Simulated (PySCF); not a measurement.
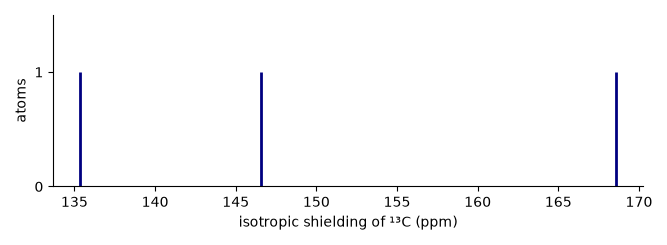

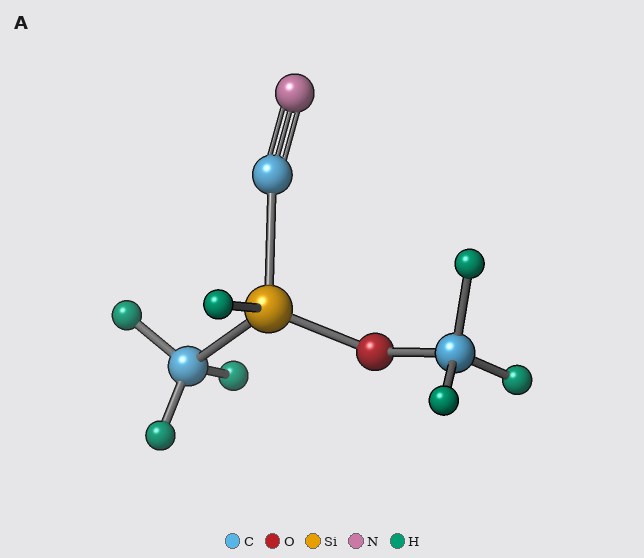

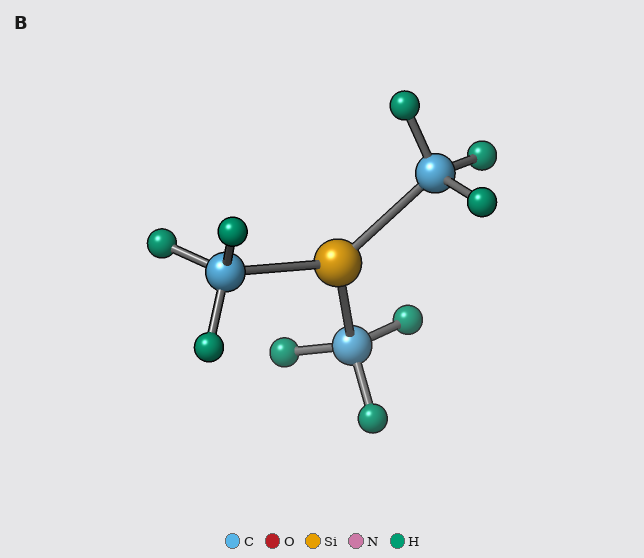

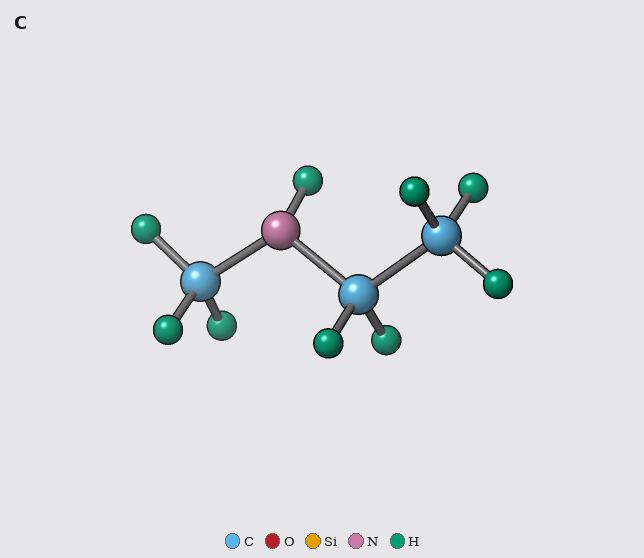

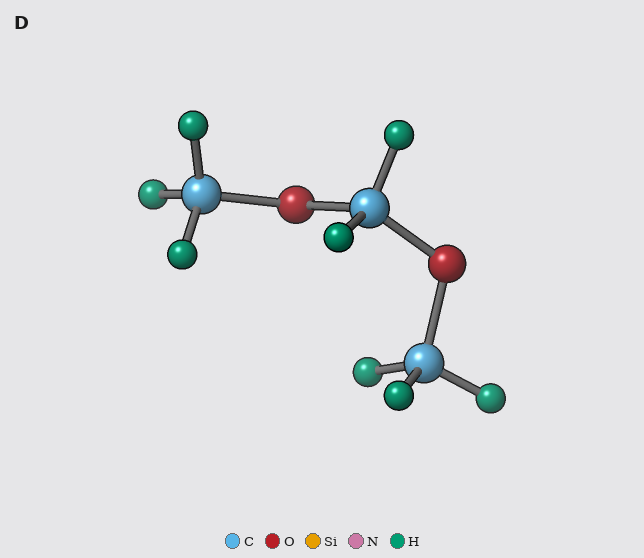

The sticks are computed shieldings of one of the molecules, for one fixed geometry (GFN2-xTB) with near-equal lines merged to their mean. Low shielding means a high chemical shift. Method: GIAO PBE0/pcSseg-1 NMR shielding, non-relativistic, gas phase (PySCF 2.14.0).

Question: Match the spectrum to a structure.

Answer: C, `CCNC`. Its 3 C atoms give lines at 135.3, 146.6, 168.6 ppm.

The geometry is semi-empirical. Around Si such bond lengths and angles can be off by a tenth of an ångström or more and by several degrees, and values that hang on the shape move with them.

Timing: 4 timed runs behind this (PBE0/pcSseg-1 NMR shielding; inputs of 13 atoms) needed 6.4 to 16 s of wall time each, on one thread (processor not recorded).
